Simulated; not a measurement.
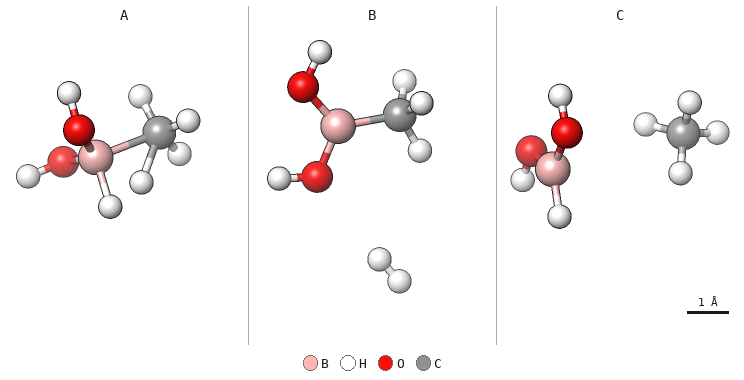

Three geometries of CH7BO2: a saddle point and the two relaxed ends that it joins, in shuffled order. A ball-and-stick model, seen from a free direction. Sticks join atoms that are closer than about 1.2 times the sum of their covalent radii (a little more with hydrogen).

Stationary points at PBE0-D4/def2-TZVP, single-point energies with CCSD(T)/CBS, B3LYP-D4, B2PLYP (def2-TZVPP where no basis is named). The energies are electronic, without zero-point or thermal terms, and both ends are the relaxed geometries reached downhill from the saddle, with any fragments still in contact. CCSD(T)/CBS stands for a frozen-core estimate: MP2 correlation extrapolated from def2-TZVPP and def2-QZVPP, CCSD(T) minus MP2 from the smaller set.

### Which frame is the transition state, what reaction does it lead through, and what barrier is to be expected?

Frame A is the saddle point. Counted by bonded pieces, C holds BH₃O₂ + CH₄ and B holds CH₅BO₂ + H₂. From C over the saddle to B, bonds form: B–C (3.59 → 1.78 → 1.57 Å), H–H (3.35 → 1.06 → 0.75 Å). Bonds break: B–H (1.20 → 1.34 → 4.21 Å), C–H (1.09 → 1.44 → 3.62 Å). The saddle has one imaginary mode, 1268i cm⁻¹. The end C keeps a soft imaginary mode of 38i cm⁻¹, so it isn't quite a minimum. With CCSD(T)/CBS the barrier is 2.73 eV from C and 2.50 eV from B, and B lies 0.23 eV above C.

```tsv
level	barrier from C (eV)	barrier from B (eV)	B less C (eV)
CCSD(T)/CBS	2.73	2.50	0.23
B3LYP-D4	2.73	2.47	0.26
B2PLYP	2.79	2.51	0.27
```

Against CCSD(T)/CBS, B3LYP-D4 comes closest on the barrier from C (+0.00 eV) and B2PLYP misses most (+0.05 eV).

Limits of the set-up: the start holds two separate molecules, 3.0 Å apart at their closest, whose relative position is a soft coordinate.

Cost: 9 of the runs behind this (inputs of 11 atoms) took 1.4 to 79 s of wall time each (median 2.9 s), on 4 threads of Arm Neoverse V1. Among them: B3LYP-D4/def2-TZVPP (3 runs), 1.4 to 1.6 s each; PBE0-D4/def2-TZVP vibrational analysis (3 runs), 73 to 79 s each. Launch command: `dft run in.yaml --threads 4 --pin off --events-out ev --progress --plain --max-ram 9574MiB`. This isn't a like-for-like benchmark. The hosts were shared, and the program was a development build.
